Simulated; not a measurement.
## Single-point calculation of C$_{3}$H$_{9}$Al

C$_{3}$H$_{9}$Al, computed with CCSD/cc-pVDZ, RHF.

A bond length was changed on purpose from its optimised value.

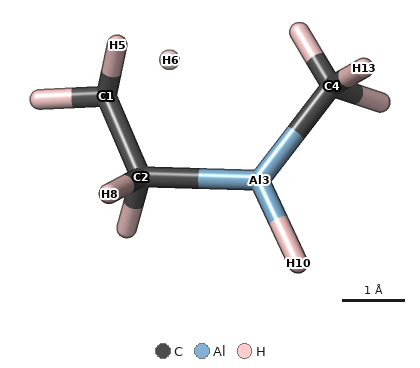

**Figure 1.** The input geometry (stick view, seen at a tilt; atoms are numbered from 1 in the order of the input). Sticks mark near contacts. Bond lengths as drawn: Al–C 1.95 to 1.96 Å, Al–H 1.60 Å, C–C 1.53 Å and C–H 1.09 to 1.10 Å.

## Input
```yaml
crystal:
  periodic: [false, false, false]
  atoms:
    - {symbol: C, position_ang: [-0.031149, 2.223391, -0.669579]}
    - {symbol: C, position_ang: [0.749751, 2.135391, 0.640321]}
    - {symbol: Al, position_ang: [1.675251, 0.445291, 1.010021]}
    - {symbol: C, position_ang: [1.617451, -1.074909, -0.217479]}
    - {symbol: H, position_ang: [0.616451, 2.069391, -1.537379]}
    - {symbol: H, position_ang: [-1.754200, 0.548300, -0.791900]}
    - {symbol: H, position_ang: [-0.517749, 3.194991, -0.800279]}
    - {symbol: H, position_ang: [1.498951, 2.937791, 0.692021]}
    - {symbol: H, position_ang: [0.087251, 2.339191, 1.493321]}
    - {symbol: H, position_ang: [2.504751, 0.312191, 2.367021]}
    - {symbol: H, position_ang: [1.035051, -0.881809, -1.121579]}
    - {symbol: H, position_ang: [1.188451, -1.954409, 0.275821]}
    - {symbol: H, position_ang: [2.628451, -1.365109, -0.524679]}
basis:
  gaussian:
    orbitals: cc-pVDZ
correlation:
  method: ccsd
  frozen_orbitals: {Al: 5, C: 1, H: 0}
accuracy: high
scf:
  omitted_lower_state_checks: [cluster_reference, increment]
```

Machine: 1 thread of Arm Neoverse V1, 112 GiB of memory available, shared host.

Command:
```bash
dft run job.yaml --threads 1 --pin off --max-ram 2610MiB --events-out events.jsonl --progress --plain --runs-dir runs
```

## What the program printed
```
Functional definition: HF
  name "HF"
  exchange = exact_x
  correlation = 0
these checks for a lower state are left out or cut short: cluster_reference, increment
2573 factors; integrals over basis functions are off by at most 3.9e-9 eV
mean field evaluation 1: about -9807.6712 eV, gradient 3.3e1 eV
mean field evaluation 2: about -9807.7736 eV, gradient 3.3e1 eV
mean field evaluation 4: about -9811.3110 eV, gradient 4.0e0 eV
mean field evaluation 8: about -9811.4056 eV, gradient 3.8e-1 eV
mean field evaluation 16: about -9803.4680 eV, gradient 1.6e1 eV
mean field -9811.40710378 eV, -360.5625606533 hartree, gradient 2.7e-8 eV, S^2 0.000000; 1 other end points of the search recorded, 0 dependent functions left out; unrestricted orbitals would lower it
8 core orbitals not correlated: weight in the atoms' cores, before any rotation towards them, 1.000 or more for the frozen orbitals, at most 0.000 for the correlated occupied ones
reference -9811.40710378 eV, -360.5625606533 hartree; 12, 12 occupied and 85, 85 virtual orbitals, 2573 factors
second order -14.27875203 eV of doubles, -0.00000000 eV of singles
cycle   1  -15.47453866 eV  change    -1.2e0 eV  update   1.5e-1
cycle   2  -16.16612829 eV  change   -6.9e-1 eV  update   7.1e-2
cycle   3  -16.52176525 eV  change   -3.6e-1 eV  update   5.0e-2
cycle   4  -16.47677904 eV  change    4.5e-2 eV  update   1.3e-2
cycle   5  -16.48103632 eV  change   -4.3e-3 eV  update   5.5e-3
cycle   6  -16.48286338 eV  change   -1.8e-3 eV  update   1.6e-3
cycle   7  -16.48228281 eV  change    5.8e-4 eV  update   7.0e-4
cycle   8  -16.48277477 eV  change   -4.9e-4 eV  update   2.6e-4
cycle   9  -16.48292180 eV  change   -1.5e-4 eV  update   1.1e-4
cycle  10  -16.48285001 eV  change    7.2e-5 eV  update   4.6e-5
cycle  11  -16.48286030 eV  change   -1.0e-5 eV  update   2.1e-5
cycle  12  -16.48286288 eV  change   -2.6e-6 eV  update   8.1e-6
cycle  13  -16.48287197 eV  change   -9.1e-6 eV  update   3.5e-6
cycle  14  -16.48287541 eV  change   -3.4e-6 eV  update   1.2e-6
cycle  15  -16.48287604 eV  change   -6.3e-7 eV  update   5.4e-7
cycle  16  -16.48287555 eV  change    4.9e-7 eV  update   2.3e-7
cycle  17  -16.48287562 eV  change   -6.4e-8 eV  update   1.2e-7
cycle  18  -16.48287571 eV  change   -9.4e-8 eV  update   8.0e-8
cycle  19  -16.48287574 eV  change   -2.7e-8 eV  update   5.1e-8
cycle  20  -16.48287569 eV  change    4.5e-8 eV  update   1.6e-7
cycle  21  -16.48287571 eV  change   -2.2e-8 eV  update   4.1e-8
cycle  22  -16.48287570 eV  change    1.3e-8 eV  update   1.6e-8
cycle  23  -16.48287570 eV  change    4.0e-9 eV  update   7.4e-9
cycle  24  -16.48287569 eV  change    4.5e-9 eV  update   3.3e-9
cycle  25  -16.48287569 eV  change   7.1e-10 eV  update   1.4e-9
WARN: these amplitudes may be one of several solutions (largest doubles amplitude 0.36, level shift 0.03 eV)
Total energy: -9827.88997947 eV, -361.1682951625 hartree
Checks for a lower state left out: cluster_reference, increment
```

## Key numbers

- outcome: converged
- total energy: −361.168295 hartree
- SCF energy: −360.562561 hartree
- MP2 energy: −361.087295 hartree
- CCSD energy: −361.168295 hartree
- correlation energy: −0.605735 hartree
- basis functions: 105
- T1 diagnostic: 0.032
- SCF solution under orbital rotations: stable within restricted orbitals
- wall time: 38 s
- peak memory: 0.85 GiB
